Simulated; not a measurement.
System: NaLaMnMoO6.

The calculation's input:

```
crystal:
  lattice:
    - [3.743246281, -3.7972365957, -7.89188e-05]
    - [3.743246281, 3.7972365957, -7.89188e-05]
    - [-0.0454177616, 0.0, 8.109191381]
  atoms:
    - { symbol: Na, position: [0.5064, 0.4936, 0.75] }
    - { symbol: Na, position: [0.4936, 0.5064, 0.25] }
    - { symbol: La, position: [0.01239, 0.98761, 0.75] }
    - { symbol: La, position: [0.98761, 0.01239, 0.25] }
    - { symbol: Mn, position: [0.0, 0.5, 0.5], spin: 4.0 }
    - { symbol: Mn, position: [0.5, 0.0, 0.0], spin: 4.0 }
    - { symbol: Mo, position: [0.5, 0.0, 0.5], spin: 1.0 }
    - { symbol: Mo, position: [0.0, 0.5, 0.0], spin: 1.0 }
    - { symbol: O, position: [0.54302, 0.05203, 0.73247] }
    - { symbol: O, position: [0.45698, 0.94797, 0.26753] }
    - { symbol: O, position: [0.27994, 0.71875, 0.54832] }
    - { symbol: O, position: [0.72006, 0.28125, 0.45168] }
    - { symbol: O, position: [0.79897, 0.79494, 0.49934] }
    - { symbol: O, position: [0.20103, 0.20506, 0.50066] }
    - { symbol: O, position: [0.05203, 0.54302, 0.23247] }
    - { symbol: O, position: [0.94797, 0.45698, 0.76753] }
    - { symbol: O, position: [0.79494, 0.79897, 0.99934] }
    - { symbol: O, position: [0.20506, 0.20103, 0.00066] }
    - { symbol: O, position: [0.28125, 0.72006, 0.95168] }
    - { symbol: O, position: [0.71875, 0.27994, 0.04832] }
hamiltonian:
  xc: pbe
  pseudopotentials: { kind: paw }
magnetization:
  spin_polarized: true
kpoints:
  mp_grid: { grid: [5, 5, 4] }
scf:
  occupations: { method: fermi_dirac, width: 0.05 }
output:
  forces: true
  stress: true
  eigenvalues: true
  write_density: true
  write_potential: true
  elf: true
  volumetric_format: npy
```

Command:

```sh
dft run input.yaml --threads 8 --pin off --max-ram 20480MiB --backend cpu --events-out ev --progress --plain --runs-dir out
```

Below, planes, directions and counts refer to the conventional cell (a = 7.49 Å, b = 7.59 Å, c = 8.11 Å, α = 90.00°, β = 90.32°, γ = 90.00°).

Space group C2/c; a generated structure, not necessarily the stable one; not relaxed (largest force 0.5 eV/Å); computed pressure about 8 GPa in this cell; the program warned that a starting moment wasn't kept; spin-polarised.

These are results of Kohn-Sham DFT of a periodic cell, PBE, built-in PAW, not measurements.

Q: Predict the valence pseudo-density, electron localisation function and spin density between the atoms.

A: Mn–O (1.92 Å): the density is about 0.72 e/Å³ at the midpoint; the ELF peaks at about 0.80 in the valence shell of O, 0.6 Å from its nucleus, and is about 0.20 at the midpoint: no localised pair shows between them.
Mo–O (1.93 Å): ρ at the midpoint is about 0.99 e/Å³; the ELF peaks at about 0.80 in the valence shell of O, 0.6 Å from its nucleus, and drops to about 0.20 between the two atoms: no localised pair shows between them.
Na–O (2.37 Å): ρ is about 0.16 e/Å³ halfway; the ELF peaks at about 0.85 in the valence shell of O, 0.6 Å from its nucleus, and is about 0.10 at the midpoint; no shared electron pair shows on this line.
The largest spin moments sit on Mn: +2.9 μB (×4) in one cell of 40 atoms, with smaller moments on other sites: Mo (up to −0.20 μB) and O (up to +0.05 μB): parallel main moments (a ferromagnetic arrangement) in this solution. The cell of the calculation (20 atoms) carries 6.5 μB of net spin moment.

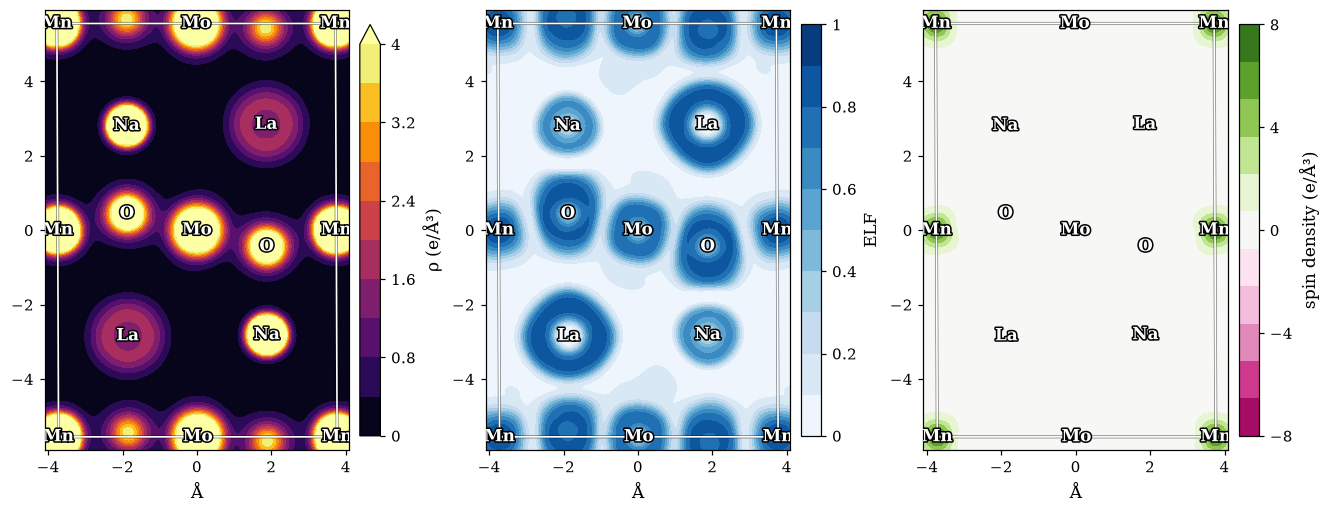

Computed valence pseudo-density, electron localisation function and spin density on the (011̄) plane of the conventional cell, in this order. Atoms just off the plane (O, 0.4 Å away) can leave unmarked features too.

The density is the valence pseudo-density of a PAW calculation; it isn't the true density close to the nuclei.

Run time: the PBE single point behind this (20 atoms in its input) took 37 s of wall time on 8 threads of Intel Xeon Platinum 8259CL (Skylake/Cascade Lake), with a peak memory of 2.2 GiB. The host was shared with other jobs. The program was a development build.
